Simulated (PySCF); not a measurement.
**C7H5NO2: density, localisation and related maps**

Input

```
{"job": {"kind": "nmr", "xc": "PBE0", "basis": "pcSseg-1"}, "charge": 0, "multiplicity": 1}
C     -2.906092     0.179799     0.303771
N     -1.913650    -0.218756    -0.344129
C     -0.588326    -0.091234    -0.068562
C      0.033004     1.115932     0.008094
C      1.463798     1.239379     0.176655
O      2.022025     2.304634     0.355260
C      2.277446    -0.066515     0.174423
O      3.486130    -0.046963     0.218075
C      1.509136    -1.317385     0.101393
C      0.177938    -1.325146    -0.030947
H     -3.887082     0.048113    -0.130519
H     -2.849187     0.631608     1.295688
H     -0.535880     2.033481    -0.037330
H      2.085014    -2.231320     0.128941
H     -0.378687    -2.247638    -0.115174
```

Run with:

```sh
OMP_NUM_THREADS=1 python probes_run.py task.json out
```

Geometry: GFN2-xTB.

Computed with PBE0/pcSseg-1, SCF density, gas phase, non-relativistic in PySCF 2.14.0.

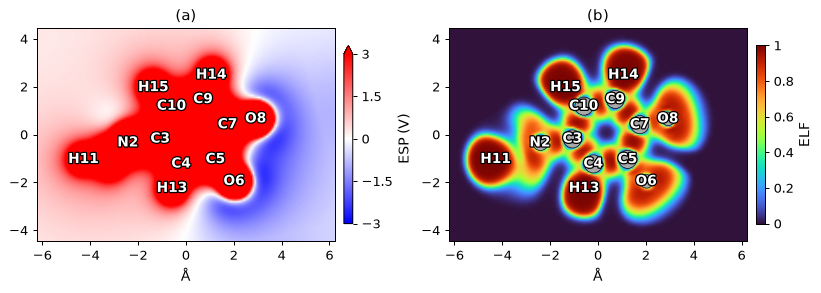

Figure 1. (a) electrostatic potential; (b) ELF on the plane of atoms C4, C3 and C10. Grey discs cover the atomic cores in the ELF map.

Interpret the plot.

- Atoms in the plane: N, C, O and H.
- C–O (1.21 Å): the ELF peaks at about 0.85 between the atoms; a short, multiple covalent bond.
- C–C (1.34 Å): the ELF peaks at about 0.95 between the atoms (a multiple bond).
- C–H (1.08 Å): the ELF climbs to about 1 towards the hydrogen, as it does in any bond to H (an ordinary covalent bond to hydrogen).
- C–N (1.36 Å): the ELF peaks at about 0.95 between the atoms (a covalent bond).
- C–C (1.45 Å): the ELF peaks at about 0.95 between the atoms (localised, covalent bonding).
- The ELF also peaks beside O6, N2 and O8, away from the bonds: lone-pair regions.
- In this plane, outside the dense part of the molecule, the potential is most negative (−2.4 V) near O6.

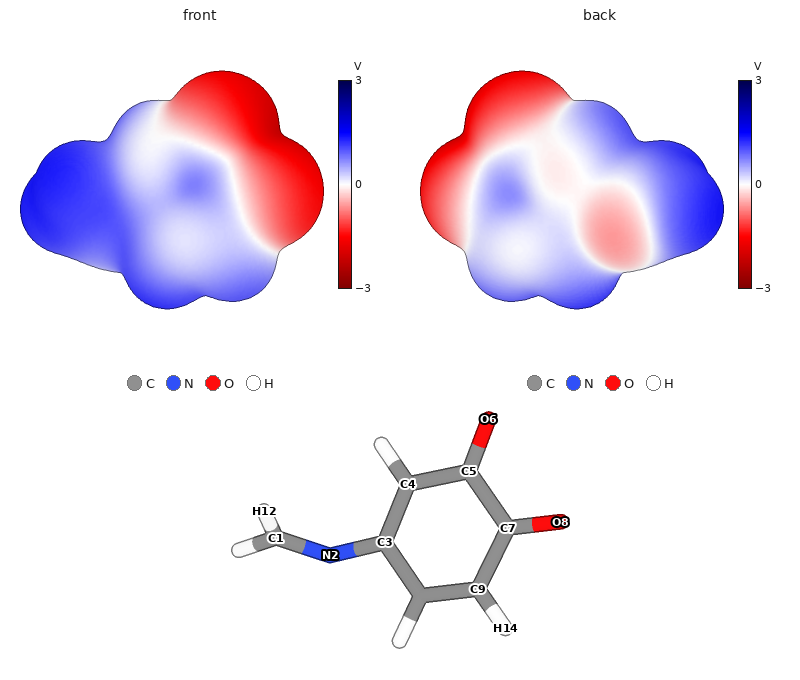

Figure 2. The electrostatic potential painted on the density surface at 0.001 e/bohr³, seen from the front and from behind; red is negative and blue positive. The bare structure is drawn below in the same view.

Which sites attract a positive test charge, and which a negative one?

A positive charge is drawn to the negative regions and a negative charge to the positive ones. The most negative region (about −2.0 V) lies over O6 and O8, the most positive (about +1.4 V) over C1, H11 and H12.

Timing: the PBE0/pcSseg-1 NMR shielding run behind this (15 atoms in its input) needed 47 s (wall time) on one thread of Arm Neoverse V1, with a peak memory of 0.88 GiB. The host was shared with other jobs, which can slow a run.
